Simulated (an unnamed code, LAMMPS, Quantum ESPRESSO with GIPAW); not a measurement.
# From local structure to NMR parameters in Si8Ca8O24

The model is a silicate glass of 40 atoms, Si8Ca8O24, relaxed by DFT.

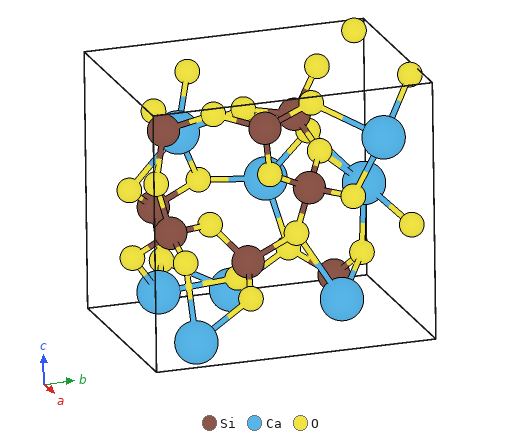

The relaxed model (silicon brown, calcium blue, oxygen yellow). Bonds to atoms that aren't drawn are left out. Some periodic images of atoms are drawn too.

```csv
atom,surroundings,further,mean bond (Å),bridge angle (°)
Si1,Q1,next 1 Si,1.647,147
Si2,Q2,next 2 Si,1.648,145
Si3,Q2,next 2 Si,1.643,139
Si4,Q3,next 3 Si,1.646,138
Si5,Q2,next 2 Si,1.668,138
Si6,Q1,next 1 Si,1.653,137
Si7,Q2,next 2 Si,1.652,126
Si8,Q3,next 3 Si,1.646,132
Ca9,Ca[4],-,2.247,-
Ca10,Ca[6],-,2.476,-
Ca11,Ca[5],-,2.323,-
Ca12,Ca[7],-,2.438,-
Ca13,Ca[5],-,2.306,-
Ca14,Ca[6],-,2.480,-
Ca15,Ca[5],-,2.454,-
Ca16,Ca[6],-,2.445,-
O17,non-bridging Si-O,near 2 Ca,1.615,-
O18,non-bridging Si-O,near 2 Ca,1.645,-
O19,non-bridging Si-O,near 2 Ca,1.605,-
O20,bridging Si-O-Si,-,1.661,124
O21,bridging Si-O-Si,near 1 Ca,1.674,147
O22,non-bridging Si-O,near 3 Ca,1.641,-
O23,non-bridging Si-O,near 2 Ca,1.604,-
O24,non-bridging Si-O,near 2 Ca,1.636,-
O25,bridging Si-O-Si,near 1 Ca,1.668,142
O26,bridging Si-O-Si,near 1 Ca,1.682,148
O27,non-bridging Si-O,near 2 Ca,1.616,-
O28,non-bridging Si-O,near 2 Ca,1.618,-
O29,non-bridging Si-O,near 2 Ca,1.586,-
O30,non-bridging Si-O,near 2 Ca,1.621,-
O31,non-bridging Si-O,near 2 Ca,1.632,-
O32,non-bridging Si-O,near 1 Ca,1.596,-
O33,bridging Si-O-Si,near 1 Ca,1.671,141
O34,non-bridging Si-O,near 4 Ca,1.656,-
O35,non-bridging Si-O,near 3 Ca,1.638,-
O36,bridging Si-O-Si,near 2 Ca,1.692,137
O37,non-bridging Si-O,near 3 Ca,1.644,-
O38,bridging Si-O-Si,-,1.658,128
O39,non-bridging Si-O,near 3 Ca,1.645,-
O40,bridging Si-O-Si,near 1 Ca,1.700,128
```

Q: Estimate the NMR parameters of these atoms (PBE; GIPAW shieldings, PAW field gradients).

Shifts follow from reference lines fitted to measured solids with this functional and these files. 29Si: δ = (307.6 − σ) / 1.246, zero at TMS, fitted to 11 measured sites in Al2Si2O5(OH)4, Al2SiO5, BaSiO3, Li2Si2O5, LiAlSi2O6, Mg3Si4O10(OH)2, Na2Si2O5, SiO2 and SrLi2SiO4 and others, with a scatter of 1.4 ppm (standard error over the points kept). Those crystals were relaxed in atoms and cell by the unnamed code on the PAW set used for this model (soft_1). The σ that goes into the line is σ_iso plus the shape term of a spherical sample, 7.7 ppm here. No line is used for 43Ca: fewer than four measured compounds were at hand. The silicon line rests on four-coordinate oxides alone.

σ_iso holds no macroscopic shape term. C_Q is for 17O and 43Ca.

```csv
atom,σ_iso (ppm),span (ppm),δ_iso (ppm),C_Q (MHz),η_Q
Si1,412.0,50.1,-89.9,-,-
Si2,408.2,89.2,-86.9,-,-
Si3,410.6,105.7,-88.8,-,-
Si4,411.9,64.2,-89.9,-,-
Si5,414.2,97.3,-91.7,-,-
Si6,403.1,117.9,-82.8,-,-
Si7,404.2,137.2,-83.7,-,-
Si8,406.5,73.4,-85.5,-,-
Ca9,1001,142,-,-4.58,0.55
Ca10,1033,62,-,2.63,0.81
Ca11,1027,100,-,-4.96,0.18
Ca12,1069,89,-,-4.21,0.67
Ca13,1033,106,-,-6.13,0.28
Ca14,1081,102,-,5.64,0.65
Ca15,1111,128,-,4.44,0.55
Ca16,1037,140,-,1.77,0.78
O17,88.1,-,-,-3.05,0.20
O18,73.1,-,-,-4.26,0.66
O19,71.8,-,-,-3.05,0.40
O20,159.5,-,-,-4.89,0.62
O21,179.7,-,-,-5.89,0.36
O22,101.7,-,-,-3.72,0.17
O23,108.1,-,-,-3.05,0.78
O24,75.9,-,-,-3.00,0.40
O25,184.4,-,-,-5.49,0.36
O26,154.1,-,-,-6.38,0.17
O27,119.0,-,-,-3.33,0.47
O28,102.7,-,-,-2.98,0.53
O29,103.6,-,-,-2.82,0.47
O30,109.5,-,-,-3.14,0.79
O31,79.6,-,-,-2.71,0.43
O32,85.2,-,-,-3.04,0.56
O33,165.9,-,-,-5.37,0.40
O34,94.3,-,-,-2.75,0.27
O35,104.5,-,-,-2.67,0.55
O36,163.1,-,-,-4.72,0.68
O37,77.0,-,-,-3.30,0.19
O38,156.5,-,-,-5.71,0.30
O39,85.6,-,-,-2.84,0.10
O40,173.4,-,-,-4.78,0.81
```

The mean 29Si shift doesn't fall clearly at every step from Q1 to Q3 here (-1.4 and +0.1 ppm per bridge), as the usual order would have it; the classes hold few atoms. Non-bridging oxygens have smaller couplings than bridging ones (mean P_Q 3.2 against 5.6 MHz), as their bonds to the modifiers are more ionic. The 43Ca classes overlap, and bond length explains only part of their spread (correlation with the shift (read from the shieldings) -0.70 over 8 atoms). A cell this small, quenched at 50 K/ps, samples local units but gives no reliable shares of them. Strain and the lack of motion tend to raise the couplings of tetrahedral and modifier sites above measured ones. In tests on four oxide crystals this set-up gave field gradients 4 to 9 % above those of a second PAW code at oxygen, and 6 % below at Al in corundum. Semilocal functionals place the empty d states of Ca too low, which deshields neighbouring O and F too much. The response used a single k-point, (¼, ¼, ¼). In tests on three oxide cells of about 25 atoms that left errors of 1 to 3.5 ppm on Si and Al, under 1 ppm on B, Li and H and 5 to 12 ppm on O (r.m.s., against a shifted 2×2×2 mesh); other nuclei were not tested. Spans missed by up to 10 ppm on Si and Al and by tens of ppm on O, so none are given for anions.

Wall times in the study that this comes from, which may hold more runs than are used here (PBE, CaSiO3, 40 atoms), on shared hosts:

| program | run | k-mesh | cutoff | hardware | wall time |
| --- | --- | --- | --- | --- | --- |
| unnamed code | SCF and fields at the nuclei | 2×2×2 | 420 eV | 4 threads of Arm Neoverse V1 | 31 s |

Each time is that of one step. Some steps read the files of earlier runs, which need not all be listed here.

[Logs are printed without paths, hosts, clocks, repeated set-up lines and the standing remarks that a program may print on its own settings, such as how far it seeks lower states.]

[Hosts, paths, dates, database ids (printed as entryN), source tags and the programs' standing remarks are cut or masked in the printed files.]

[Where a shifted k mesh is named, it is that of the shielding runs; field gradients and relaxations by the unnamed code can have run on the unshifted mesh.]

[This study's Quantum ESPRESSO runs used a patched development version (8.0dev).]
